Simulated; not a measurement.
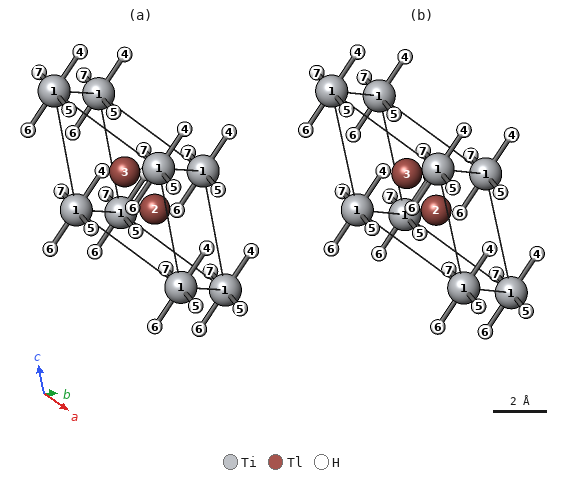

The structure of a crystal of TiTl2H4 (built on the YTi2Ga4 type) (coarse preliminary run) before (left) and after (right) a relaxation, at one scale.

The picture is a ball-and-stick view of the cell of the calculation, seen from a free direction.

Case: YTi2Ga4 type (I4/mmm, No. 139).

The calculation used an electronic-structure code, DFT PBE, scalar-relativistic, plane waves, PAW. Settings: plane-wave cutoff 420 eV; k-point mesh 6 × 6 × 6; occupations gaussian; smearing width 0.1 eV; no spin polarisation; cell and atoms relaxed; force threshold 0.04 eV/Å; at most 70 steps.

What changed between the two?

Answer. The largest moves relative to the cell, 0.023 Å, are those of H4, H5, H6 and H7. H5 goes along [1 −1 0]. Tl and Ti stay in place. The drawn cell changes as follows: a = b = c 5.208 → 5.248 Å (+0.8 %), α 119.9° → 121.6°, β 119.9° → 121.6°, γ 90.2° → 87.3°; the volume changes by −0.4 %. Among the contacts that change: Ti1–H4 1.834 → 1.824 Å. The space group stays I4/mmm (No. 139). After 2 accepted moves (3 points after the start) the energy has fallen by 12.8 meV per cell of the calculation. The largest force component goes from 0.031 to 0.008 eV/Å. The pressure goes from −0.03 to 0.05 GPa. At 1 point the geometry stayed and the basis and grid were re-selected for the new cell (energy shift of 0.1 meV per cell of the calculation at most each time). The run took 27 s on 1 thread of Arm Neoverse V1, on a shared host, peak memory 0.41 GiB.

Limits of the set-up: without a dispersion correction the spacing of layers or molecules that only dispersion holds together is unreliable.
